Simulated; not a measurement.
# One crystal, many levels of theory: SnTe (puckered), part 2 of 2

Wanted: a ladder of band gaps for SnTe (puckered), from density functionals to G0W0.

Density functionals, hybrids and G0W0, plane waves, PAW. Known limits of the many-body steps: finite bands, screening cutoff and k mesh; no spin-orbit coupling in G0W0; screening cutoff under 40 eV in some runs.

So far. Step 3 (PBE+SOC on the 4×4×1 mesh): Over mesh and listed points the gap is 0.741 eV, from k = (0.400, 0.000, 0.000) to k = (0.000, 0.400, 0.000). The least direct gap found is 0.764 eV, at k = (0.400, 0.000, 0.000). On the 4×4×1 mesh alone the same run gives 1.348 eV, so that mesh misses an edge of PBE+SOC: 1.348 − 0.741 = +0.607 eV.

## Step 5: G0W0@PBE, 4×4×1 mesh, 830 empty bands, screening to 70 eV, PAW set soft_1 files

G0W0 replaces the xc potential by a self-energy built once from the orbitals of the start. Levels are corrected in the window of bands that the input names, at points of the mesh.

This step: G0W0 on PBE, plane waves, PAW; PAW set soft_1.

input.yaml reads:

```yaml
crystal:
  lattice:
    - [4.6712448438, 0.0, 0.0]
    - [0.0, 4.5447962522, 0.0]
    - [0.0, 0.0, 29.4]
  atoms:
    - { symbol: Sn, position: [0.0811303308, 0.25, 0.4534961932] }
    - { symbol: Sn, position: [0.5811303308, 0.75, 0.5465038068] }
    - { symbol: Te, position: [0.5288696692, 0.75, 0.447203926] }
    - { symbol: Te, position: [0.0288696692, 0.25, 0.552796074] }
  periodic: [true, true, false]
kpoints:
  mp_grid: { grid: [4, 4, 1] }
hamiltonian:
  xc: pbe
  pseudopotentials: { kind: paw, paw: { folder: soft_1 } }
scf:
  occupations: { method: fixed }
  convergence: { dr2_threshold: 1.0e-10 }
gw:
  n_empty_bands: 830
  ecut_chi: 70.0
  qp_bands: [v2, c2]
  qp_kpoints: band_edges
  screening: { model: contour_deformation }
```

Launch:

```
> dft run input.yaml --threads 3 --pin off --max-ram 92160MiB --backend cuda --events-out ev --progress --plain --runs-dir out --devices 1 --max-vram 13GiB
```

Numbers of over 12 decimals in the logs are rounded to 6 here.

What it wrote:

```text
GPUs: using 1 of 1 available (devices: 1).
[...]
GPU FFT provider: cuFFT
GPU libraries: cuBLAS 13.8.2, cuFFT 12.4.0, cuSOLVER 12.3.4
Crystal: 4 atoms, lattice volume = 624.158 Å³
Basis set: ecut = 420 eV, 12183 PW (Γ)
Bands: 36, of which v1, the nominal top of the filled ones, is band 30 counted from 1 (29 counted from 0)
Symmetry: 4 space group operations
[...]
k-points: 9 of 16 (time reversal used)
[...]
1    32     -2.4214    -8.3239    -3.3711   -11.9021  0.7032    -2.2123    -2.2143  root
[...]
6    29     -4.5922   -13.3606     0.1553   -12.9374  0.7047    -4.8631    -4.8601  root
     6    30     -4.5922   -13.3606     0.1553   -12.9374  0.7047    -4.8631    -4.8601  root
     6    31     -3.0143    -9.4383    -2.8346   -12.4414  0.7079    -2.8446    -2.8458  root
     6    32     -3.0143    -9.4383    -2.8346   -12.4414  0.7079    -2.8446    -2.8458  root
[key lines of the parts left out:]
SCF converged after 11 iterations
Free energy (F): -26009.612467 eV
Fermi energy:    -4.592206 eV
```

Run time: 39 s. Hardware: 1 × NVIDIA H100 80GB HBM3 (shared by 6 runs) with 3 threads of AMD EPYC 7R13 (Zen 3), shared host; peak memory 3.6 GiB.

Numbers from this step:

* bands summed: 860
* plane waves in the screening matrix: 809
* G0W0 gap over the corrected points: 1.942 eV
* k of the valence top: -0.5, 0, 0
* k of the conduction bottom: 0, -0.5, 0
* starting gap on the mesh: 1.507 eV
* Z at the valence top: 0.7047
* Z at the conduction bottom: 0.7093
* least direct G0W0 gap over the corrected points: 2.014 eV

Over 6 of 9 irreducible mesh points the G0W0 gap is 1.942 eV, from k = (-0.500, 0.000, 0.000) to k = (0.000, -0.500, 0.000). The PBE gap of this run on the mesh is 1.507 eV. The two states that bound the G0W0 gap lie that far apart at the start, so the correction of the gap is 1.942 − 1.507 = +0.435 eV.

## Step 6: All levels together

Each gap is the least one over the points named; times are wall times on shared hosts, not benchmarks. A G0W0 time includes the run's own self-consistent start. Runs with listed points see these and the mesh alone, so an edge that moves elsewhere is missed. Rows marked * are further runs, not shown as steps, whose inputs differ from the G0W0 step on the same start in the columns given; solver thresholds can differ too.

```
    level   mesh       files, cutoff  bands summed, screening                          points  gap (eV)             valence top       conduction bottom  least direct gap (eV)  time
      PBE  4×4×1  soft_1 PAW, 420 eV                        -                   mesh and path     0.848   (0.400, 0.000, 0.000)   (0.000, 0.400, 0.000)                  0.854  13 s
  PBE+SOC  4×4×1  soft_1 PAW, 420 eV                        -          mesh and listed points     0.741   (0.400, 0.000, 0.000)   (0.000, 0.400, 0.000)                  0.764  19 s
    HSE06  4×4×1  soft_1 PAW, 420 eV                        -          mesh and listed points     1.160   (0.400, 0.000, 0.000)   (0.400, 0.000, 0.000)                  1.160  63 s
G0W0@PBE*  4×4×1  soft_1 PAW, 420 eV               361, 38 eV  6 of 9 irreducible mesh points     1.889  (-0.500, 0.000, 0.000)  (0.000, -0.500, 0.000)                  1.986  39 s
 G0W0@PBE  4×4×1  soft_1 PAW, 420 eV               860, 70 eV  6 of 9 irreducible mesh points     1.942  (-0.500, 0.000, 0.000)  (0.000, -0.500, 0.000)                  2.014  39 s
```

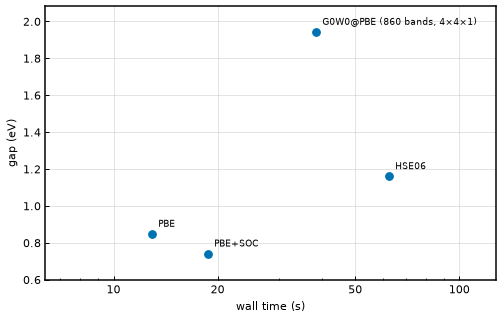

Gap against wall time for the runs shown as steps.

## Step 7: Results

```json
{
  "PBE, over mesh and path": "0.848 eV",
  "PBE+SOC, over mesh and listed points": "0.741 eV",
  "HSE06, over mesh and listed points": "1.160 eV",
  "G0W0@PBE (860 bands, 4×4×1), over 6 of 9 irreducible mesh points": "1.942 eV",
  "known limits": "finite bands, screening cutoff and k mesh; no spin-orbit coupling in G0W0; screening cutoff under 40 eV in some runs"
}
```

In words: The rows run from 0.741 eV (PBE+SOC) to 1.942 eV (G0W0@PBE (860 bands, 4×4×1)). They differ in bands and screening cutoff of G0W0 and the points over which the gap was sought as well as in level, so only pairs that share these are like for like. PBE+SOC against PBE: 0.741 − 0.848 = −0.107 eV, with the same mesh, set of files (read in its fully relativistic form for the spin-orbit run) and cutoff, and both edges at the same k points. The spin-orbit run sees mesh and listed points alone, so its gap is an upper bound: the coupling can move an edge off these points, the more so as this crystal has no centre of inversion, and the change over the zone, its sign included where it is small, is not known. G0W0@PBE (860 bands, 4×4×1) moves the gap of its own start on the mesh by 1.942 − 1.507 = +0.435 eV, between the same two levels. Over mesh and path, PBE puts the valence top at k = (0.400, 0.000, 0.000) and conduction bottom at k = (0.000, 0.400, 0.000), where no G0W0 correction was computed. The G0W0 gap over the whole zone is therefore not known from this run; at its settings it can only be equal to or under the 1.942 eV found, and no correction is carried over from another point. For the start itself the gap is 0.848 eV over mesh and path and 1.507 eV on the mesh of the G0W0 run. What spin-orbit coupling does to the G0W0 levels was not computed, so no sum with the G0W0 gap is formed. For G0W0@PBE: from 361 bands and 38 eV to 860 bands and 70 eV the gap moves by 1.942 − 1.889 = +0.053 eV; bands and screening cutoff rise together, so their parts are not told apart. Two runs can't test a law of convergence, so the limit is not known. The G0W0 runs are scalar-relativistic. No pair of G0W0 runs that differ in the mesh alone is shown (4×4×1 is a supercell whose nearest images lie 18 Å apart), so the error from the mesh is not known here. G0W0 is shown with one set of atomic data (soft_1 PAW), so the error from the files is not known here. A screening cutoff under 40 eV is crude: G0W0@PBE with 361 bands at 38 eV.

[Paths, hosts, dates, memory and timing lines, banners, echoed tables and standing remarks are left out of the program output.]

[Logs are printed without paths, hosts, clocks, repeated set-up lines and the standing remarks that a program may print on its own settings, such as how far it seeks lower states.]

[Runs of the session that timed out or met a known fault of the program may be left out.]

[Cells called generated may have been cut or substituted from an entry of the Crystallography Open Database or the Materials Project.]

[Hosts, paths, dates, database ids (printed as entryN), source tags and the programs' standing remarks are cut or masked in the printed files.]
